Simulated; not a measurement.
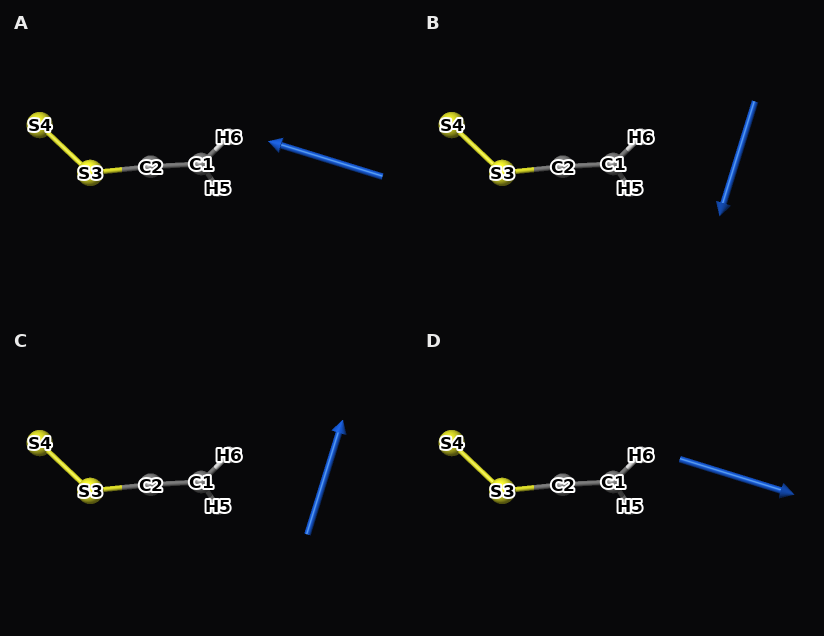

The same molecule four times, each with an arrow. The computed structure is the end point of a PBE0-D4/def2-TZVP optimisation. No frequency run is at hand to confirm it as a minimum. Method: RKS PBE0-D4/def2-TZVP.

Which arrow points along the dipole moment, from the negative to the positive end?

Answer. D. The dipole moment is 3.90 D; it points from the side of S4 to the side of H5, H6 (the outermost atoms at the two ends).

The PBE0-D4/def2-TZVP run behind this (6 atoms in its input) took 25 s of wall time on 2 threads of Arm Neoverse V1. The host was shared, so the time is rough. The program was a development build.
